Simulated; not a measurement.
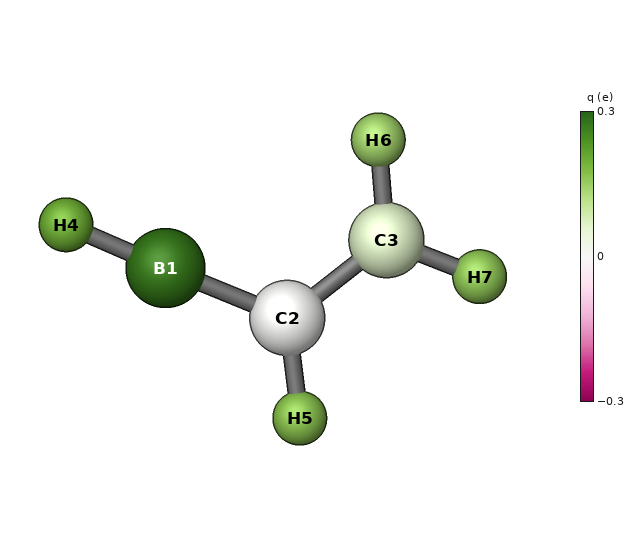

Atoms are coloured by their Mulliken charges. State: charge +1, singlet. The computed structure is the end point of a PBE-D4/def2-SVP optimisation. No frequency run is at hand to confirm it as a minimum. Properties computed with RKS PBE-D4/def2-SVP.

Q: Which atom carries the highest charge (most positive or least negative)?

A: B1 (0.27 e).

Q: And the lowest?

A: C2 (0.00 e).

List the Mulliken charges.

| atom | value (e) |
| --- | --- |
| B1 | 0.27 |
| C2 | 0.00 |
| C3 | 0.06 |
| H4 | 0.19 |
| H5 | 0.17 |
| H6 | 0.14 |
| H7 | 0.16 |

Mulliken values depend strongly on the basis set and can even reverse the polarity of a bond.

The run behind this (7 atoms in its input) took 22 s on 2 threads of Arm Neoverse V2. The host was shared with other jobs. The program was a development build.
